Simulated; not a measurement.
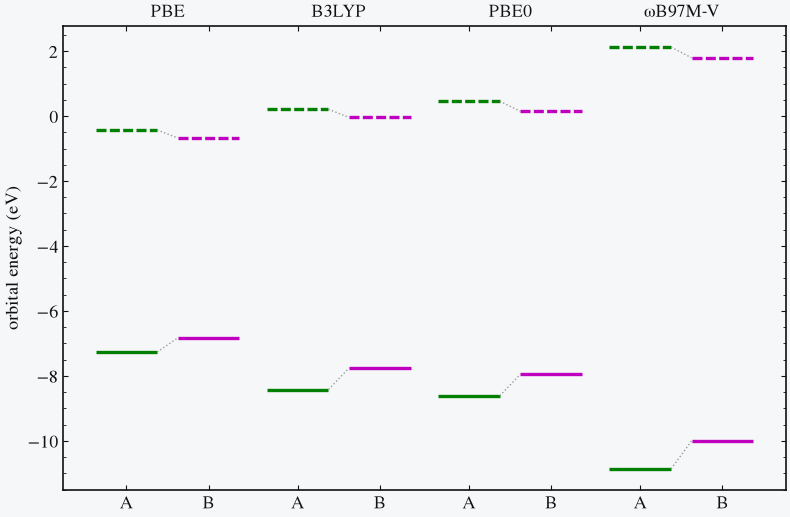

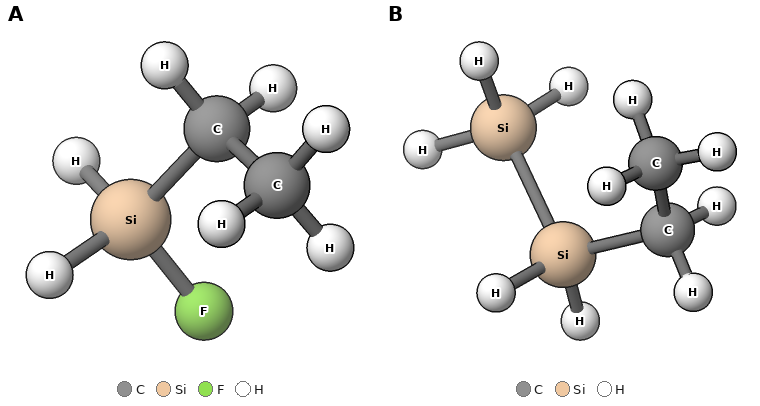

One change: A, C₂H₇FSi (SMILES CC[SiH2]F), becomes B, C₂H₁₀Si₂ (SMILES CC[SiH2][SiH3]). F on Si is replaced by SiH₃. HOMO (solid) and LUMO (dashed) computed in def2-TZVPP at PBE0-D4/def2-TZVP geometries, both minima by their frequencies, gas phase. Empty levels above zero depend strongly on the basis.

**What does the change do to HOMO and LUMO?**

PBE: the HOMO rises by 0.44 eV, the LUMO falls by 0.25 eV, and the separation goes from 6.84 to 6.16 eV. B3LYP: the HOMO rises by 0.66 eV, the LUMO falls by 0.25 eV, and the separation goes from 8.63 to 7.72 eV. PBE0: the HOMO rises by 0.66 eV, the LUMO falls by 0.31 eV, and the separation goes from 9.07 to 8.10 eV. ωB97M-V: the HOMO rises by 0.86 eV, the LUMO falls by 0.33 eV, and the separation goes from 12.99 to 11.80 eV.

**Do the functionals agree on the effect?**

They agree on the direction for both levels; the HOMO shift lies between 0.44 and 0.86 eV and the LUMO shift between −0.33 and −0.25 eV, while the separations themselves differ by up to 6.1 eV between functionals.

Note: one conformer of each flexible molecule.
